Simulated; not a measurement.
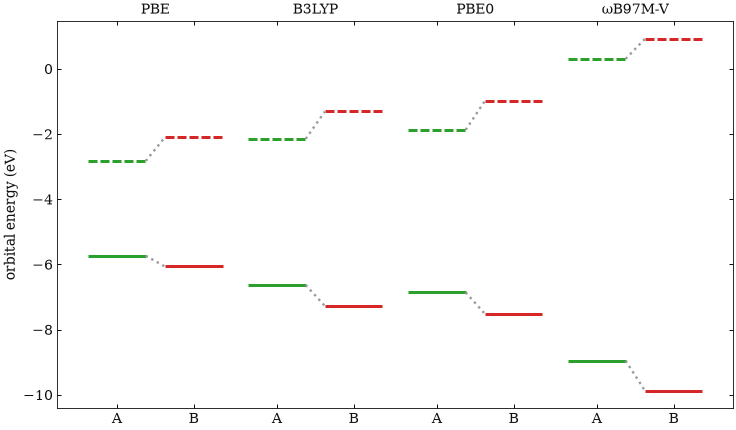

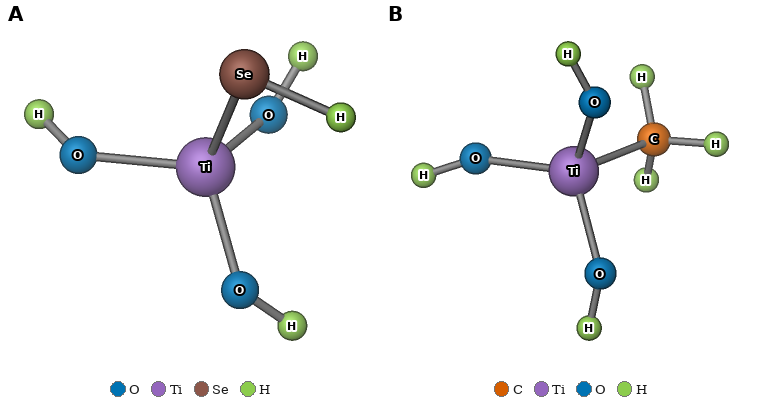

One change: A, TiH₄SeO₃ (SMILES [OH][Ti]([OH])([OH])[SeH]), becomes B, CH₆O₃Ti (SMILES [CH3][Ti]([OH])([OH])[OH]). SeH on Ti is replaced by CH₃. HOMO (solid) and LUMO (dashed) computed in def2-TZVPP at PBE0-D4/def2-TZVP geometries, both minima by their frequencies, gas phase. Empty levels above zero depend strongly on the basis.

Question: What does the change do to HOMO and LUMO?

Answer: PBE: the HOMO falls by 0.33 eV, the LUMO rises by 0.73 eV, and the separation goes from 2.91 to 3.96 eV. B3LYP: the HOMO falls by 0.64 eV, the LUMO rises by 0.84 eV, and the separation goes from 4.48 to 5.97 eV. PBE0: the HOMO falls by 0.65 eV, the LUMO rises by 0.89 eV, and the separation goes from 4.99 to 6.53 eV. ωB97M-V: the HOMO falls by 0.91 eV, the LUMO rises by 0.61 eV, and the separation goes from 9.26 to 10.79 eV.

Question: Do the functionals agree on the effect?

Answer: They agree on the direction for both levels; the HOMO shift lies between −0.91 and −0.33 eV and the LUMO shift between 0.61 and 0.89 eV, while the separations themselves differ by up to 6.8 eV between functionals.
